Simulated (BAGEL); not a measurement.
# One shape, several levels: C2H3BClF (SMILES FB/C=C\Cl)

We compute a comparison of 4 runs (HF/6-31G*, B3LYP/6-31G*, PBE0/6-31G*, RI-MP2/6-31G*) of C2H3BClF. 

Program for the calculation: BAGEL 1.2.2.

30 further runs of the same task are left out: 30 set aside as unsound or not needed.

## (1) The system as given

C2H3BClF: 8 atoms, total charge 0, spin state singlet. As SMILES, `FB/C=C\Cl`. Geometry: relaxed at GFN2-xTB. This is one conformer, not always the lowest.

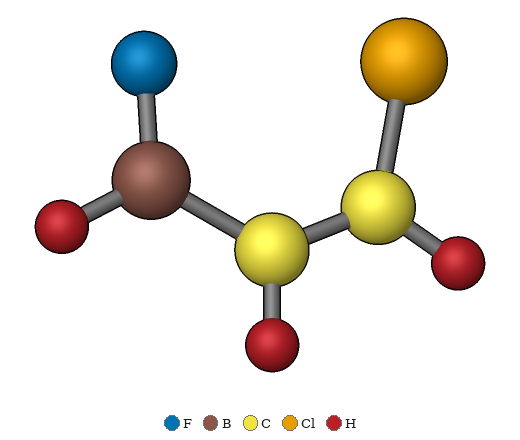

The structure, seen from a chosen angle (fluorine blue, boron brown, carbon yellow, chlorine amber, hydrogen red).

## (2) The energy at HF/6-31G(d) (density fitting with qzvpp-jkfit, spherical functions) (run 1)

Input file hf.json:

```json
{ "bagel": [

{
  "title": "molecule",
  "basis": "6-31gs.json",
  "df_basis": "qzvpp-jkfit",
  "angstrom": "true",
  "geometry": [
    { "atom": "F", "xyz": [      -1.338680,       1.388340,       0.634130 ] },
    { "atom": "B", "xyz": [      -0.771580,       0.278440,       1.057900 ] },
    { "atom": "C", "xyz": [       0.258870,      -0.476180,       0.178330 ] },
    { "atom": "C", "xyz": [       0.680350,      -0.160500,      -1.051190 ] },
    { "atom": "Cl", "xyz": [       0.150760,       1.191890,      -1.944190 ] },
    { "atom": "H", "xyz": [      -1.089120,      -0.094230,       2.124940 ] },
    { "atom": "H", "xyz": [       0.702360,      -1.373690,       0.591040 ] },
    { "atom": "H", "xyz": [       1.407050,      -0.754060,      -1.590970 ] }
  ]
},

{ "title": "hf" },

{ "title": "print", "file": "orbitals.molden", "orbitals": "true" }

]}
```

The basis set 6-31G* is read from a file made from the Basis Set Exchange's data (not shown).

The run is started by

```
$ BAGEL_NUM_THREADS=1 BAGEL hf.json > hf.out
```

The log of the run:

```text
* using 1 threads per process

  ===============================================================
  ===============================================================

  *** Geometry ***

  { "atom" : "F", "xyz" : [     -2.529739,      2.623582,      1.198332 ] },
  { "atom" : "B", "xyz" : [     -1.458075,      0.526175,      1.999141 ] },
  { "atom" : "C", "xyz" : [      0.489193,     -0.899850,      0.336995 ] },
  { "atom" : "C", "xyz" : [      1.285675,     -0.303301,     -1.986461 ] },
  { "atom" : "Cl", "xyz" : [      0.284895,      2.252346,     -3.673987 ] },
  { "atom" : "H", "xyz" : [     -2.058139,     -0.178069,      4.015555 ] },
  { "atom" : "H", "xyz" : [      1.327268,     -2.595898,      1.116904 ] },
  { "atom" : "H", "xyz" : [      2.658939,     -1.424967,     -3.006498 ] },

  Number of auxiliary basis functions:      484

  Since a DF basis is specified, we compute 2- and 3-index integrals:
    o Being stored without compression. Storage requirement is 0.025 GB

  Number of basis functions:       80
  Number of electrons      :       46

    * METHOD: MOLECULE                             0.24

  *** RHF ***

  === Nuclear Repulsion ===
   190.9317196402

      * DIIS with orbital gradients will be used.

  === RHF iteration (6-31gs.json) ===
      0       -660.96187512          0.01693781           0.06
      1       -661.07559641          0.00947554           0.06
      2       -661.11258381          0.00166127           0.06
      3       -661.11450673          0.00035806           0.06
      4       -661.11461213          0.00013463           0.06
      5       -661.11463702          0.00004131           0.06
      6       -661.11463990          0.00002012           0.06
      7       -661.11464029          0.00000575           0.06
      8       -661.11464033          0.00000213           0.06
      9       -661.11464033          0.00000080           0.06
     10       -661.11464033          0.00000030           0.06
     11       -661.11464033          0.00000012           0.06
     12       -661.11464033          0.00000004           0.06
     13       -661.11464033          0.00000002           0.06
     14       -661.11464033          0.00000001           0.06
    * SCF iteration converged.

    * Permanent dipole moment:
           (   -0.516656,     0.784687,    -0.106245) a.u.

    * METHOD: HF                                   1.04

    * METHOD: PRINT                                0.02

  ===============================================================
```

Run time: 1.4 s. Hardware: 1 thread of Arm Neoverse V1, shared host; peak memory 0.11 GiB.

## (3) A single-point energy at B3LYP/6-31G(d) (density fitting with qzvpp-jkfit, spherical functions) (run 2)

Input file input.json:

```json
{ "bagel" : [

{
  "title" : "molecule",
  "basis" : "6-31gs.json",
  "df_basis" : "qzvpp-jkfit",
  "angstrom" : "true",
  "geometry" : [
    { "atom" : "F", "xyz" : [      -1.338680,       1.388340,       0.634130 ] },
    { "atom" : "B", "xyz" : [      -0.771580,       0.278440,       1.057900 ] },
    { "atom" : "C", "xyz" : [       0.258870,      -0.476180,       0.178330 ] },
    { "atom" : "C", "xyz" : [       0.680350,      -0.160500,      -1.051190 ] },
    { "atom" : "Cl", "xyz" : [       0.150760,       1.191890,      -1.944190 ] },
    { "atom" : "H", "xyz" : [      -1.089120,      -0.094230,       2.124940 ] },
    { "atom" : "H", "xyz" : [       0.702360,      -1.373690,       0.591040 ] },
    { "atom" : "H", "xyz" : [       1.407050,      -0.754060,      -1.590970 ] }
  ]
},

{
  "title" : "ks",
  "xc_func" : "b3lyp"
},

{
  "title" : "print",
  "file" : "orbitals.molden",
  "orbitals" : "true"
}

]}
```

The basis set 6-31G* is read from a file made from the Basis Set Exchange's data (not shown).

The run is started by

```
$ BAGEL_NUM_THREADS=1 BAGEL input.json > input.out
```

The log of the run:

```text
* using 1 threads per process

  ===============================================================
  ===============================================================

  *** Geometry ***

  { "atom" : "F", "xyz" : [     -2.529739,      2.623582,      1.198332 ] },
  { "atom" : "B", "xyz" : [     -1.458075,      0.526175,      1.999141 ] },
  { "atom" : "C", "xyz" : [      0.489193,     -0.899850,      0.336995 ] },
  { "atom" : "C", "xyz" : [      1.285675,     -0.303301,     -1.986461 ] },
  { "atom" : "Cl", "xyz" : [      0.284895,      2.252346,     -3.673987 ] },
  { "atom" : "H", "xyz" : [     -2.058139,     -0.178069,      4.015555 ] },
  { "atom" : "H", "xyz" : [      1.327268,     -2.595898,      1.116904 ] },
  { "atom" : "H", "xyz" : [      2.658939,     -1.424967,     -3.006498 ] },

  Number of auxiliary basis functions:      484

  Since a DF basis is specified, we compute 2- and 3-index integrals:
    o Being stored without compression. Storage requirement is 0.025 GB

  Number of basis functions:       80
  Number of electrons      :       46

    * METHOD: MOLECULE                             0.24

  *** Kohn-Sham DFT ***

    * Removing 15052 points whose weight is below 1.00e-10
    * Grid points: 104196

  === Nuclear Repulsion ===
   190.9317196402

       - DIIS with orbital gradients will be used.

  === KS iteration (b3lyp / 6-31gs.json) ===
      0       -611.14769929          0.15801934           0.33
      1       -561.44597009          0.23062859           0.31
      2       -599.98154749          0.12153052           0.31
      3       -639.55251562          0.15321565           0.31
      4       -649.00635010          0.10059015           0.31
      5       -650.25205982          0.10926237           0.31
[... 18 lines of this table left out ...]
     24       -662.92952421          0.00000001           0.32
     25       -662.92952421          0.00000000           0.32
    * SCF iteration converged.

    * Permanent dipole moment:
           (   -0.470474,     0.627077,     0.020494) a.u.

    * METHOD: KS                                   8.68

    * METHOD: PRINT                                0.02

  ===============================================================
```

Run time: 9.3 s. Hardware: 1 thread of Arm Neoverse V1, shared host; peak memory 0.41 GiB.

Run 3 isn't shown in full; the table further down has it.

## (4) A single-point energy at RI-MP2/6-31G(d) (density fitting with qzvpp-jkfit, spherical functions) (run 4)

Input file calc.json:

```json
{ "bagel" : [

{
  "title" : "molecule",
  "basis" : "6-31gs.json",
  "df_basis" : "qzvpp-jkfit",
  "angstrom" : "true",
  "geometry" : [
    { "atom" : "F", "xyz" : [      -1.338680,       1.388340,       0.634130 ] },
    { "atom" : "B", "xyz" : [      -0.771580,       0.278440,       1.057900 ] },
    { "atom" : "C", "xyz" : [       0.258870,      -0.476180,       0.178330 ] },
    { "atom" : "C", "xyz" : [       0.680350,      -0.160500,      -1.051190 ] },
    { "atom" : "Cl", "xyz" : [       0.150760,       1.191890,      -1.944190 ] },
    { "atom" : "H", "xyz" : [      -1.089120,      -0.094230,       2.124940 ] },
    { "atom" : "H", "xyz" : [       0.702360,      -1.373690,       0.591040 ] },
    { "atom" : "H", "xyz" : [       1.407050,      -0.754060,      -1.590970 ] }
  ]
},

{
  "title" : "hf"
},

{
  "title" : "mp2",
  "ncore" : 9
}

]}
```

The basis set 6-31G* is read from a file made from the Basis Set Exchange's data (not shown).

The run is started by

```
$ BAGEL_NUM_THREADS=1 BAGEL calc.json > calc.out
```

The log of the run:

```text
* using 1 threads per process

  ===============================================================
  ===============================================================

  *** Geometry ***

  { "atom" : "F", "xyz" : [     -2.529739,      2.623582,      1.198332 ] },
  { "atom" : "B", "xyz" : [     -1.458075,      0.526175,      1.999141 ] },
  { "atom" : "C", "xyz" : [      0.489193,     -0.899850,      0.336995 ] },
  { "atom" : "C", "xyz" : [      1.285675,     -0.303301,     -1.986461 ] },
  { "atom" : "Cl", "xyz" : [      0.284895,      2.252346,     -3.673987 ] },
  { "atom" : "H", "xyz" : [     -2.058139,     -0.178069,      4.015555 ] },
  { "atom" : "H", "xyz" : [      1.327268,     -2.595898,      1.116904 ] },
  { "atom" : "H", "xyz" : [      2.658939,     -1.424967,     -3.006498 ] },

  Number of auxiliary basis functions:      484

  Since a DF basis is specified, we compute 2- and 3-index integrals:
    o Being stored without compression. Storage requirement is 0.025 GB

  Number of basis functions:       80
  Number of electrons      :       46

    * METHOD: MOLECULE                             0.24

  *** RHF ***

  === Nuclear Repulsion ===
   190.9317196402

      * DIIS with orbital gradients will be used.

  === RHF iteration (6-31gs.json) ===
      0       -660.96187512          0.01693781           0.06
      1       -661.07559641          0.00947554           0.06
      2       -661.11258381          0.00166127           0.06
      3       -661.11450673          0.00035806           0.06
      4       -661.11461213          0.00013463           0.06
      5       -661.11463702          0.00004131           0.06
      6       -661.11463990          0.00002012           0.06
      7       -661.11464029          0.00000575           0.06
      8       -661.11464033          0.00000213           0.06
      9       -661.11464033          0.00000080           0.06
     10       -661.11464033          0.00000030           0.06
     11       -661.11464033          0.00000012           0.06
     12       -661.11464033          0.00000004           0.06
     13       -661.11464033          0.00000002           0.06
     14       -661.11464033          0.00000001           0.06
    * SCF iteration converged.

    * Permanent dipole moment:
           (   -0.516656,     0.784687,    -0.106245) a.u.

    * METHOD: HF                                   1.04

  *** RHF ***

  === Nuclear Repulsion ===
   190.9317196402

      * DIIS with orbital gradients will be used.

  === RHF iteration (6-31gs.json) ===
      0       -661.11464033          0.00000000           0.06
    * SCF iteration converged.

    * Permanent dipole moment:
           (   -0.516657,     0.784687,    -0.106245) a.u.

  === DF-MP2 calculation ===

    * freezing 9 orbitals
    * 3-index integral transformation done
    * assembly done

      MP2 correlation energy:   -0.6184795874      0.04

      MP2 total energy:       -661.7331199180

    * METHOD: MP2                                  0.17

  ===============================================================
```

Run time: 1.6 s. Hardware: 1 thread of Arm Neoverse V1, shared host; peak memory 0.11 GiB.

## (5) The series

| run | level | frozen core orbitals | energy (Eh) | dipole moment (D) | HOMO energy (eV) | LUMO energy (eV) | wall time |
| --- | --- | --- | --- | --- | --- | --- | --- |
| 1 | HF/6-31G* (density fitting with qzvpp-jkfit, spherical functions) | – | -661.114640 | 2.40 | -10.28 | 2.10 | 1.4 s |
| 2 | B3LYP/6-31G* (density fitting with qzvpp-jkfit, spherical functions) | – | -662.929524 | 1.99 | -7.47 | -1.81 | 9.3 s |
| 3 | PBE0/6-31G* (density fitting with qzvpp-jkfit, spherical functions) | – | -662.533630 | 2.03 | -7.77 | -1.67 | 7.8 s |
| 4 | RI-MP2/6-31G* (density fitting with qzvpp-jkfit, spherical functions) | 9 | -661.733120 | – | – | – | 1.6 s |

## (6) What came out

| quantity | value |
| --- | --- |
| run 4: total energy | -661.73312 Eh |
| run 4: correlation energy (9 core orbitals frozen) | -618.5 mEh |

What this shows: Over runs 1, 2, 3 the dipole moment (its size) runs from 1.99 D (B3LYP/6-31G*) to 2.40 D (HF/6-31G*). Over runs 1, 2, 3 the HOMO–LUMO gap runs from 5.67 eV (B3LYP/6-31G*) to 12.38 eV (HF/6-31G*). Exact exchange widens orbital gaps. Totals of different functionals can't be ranked against each other. All runs together took 20 s, the longest 9.3 s.
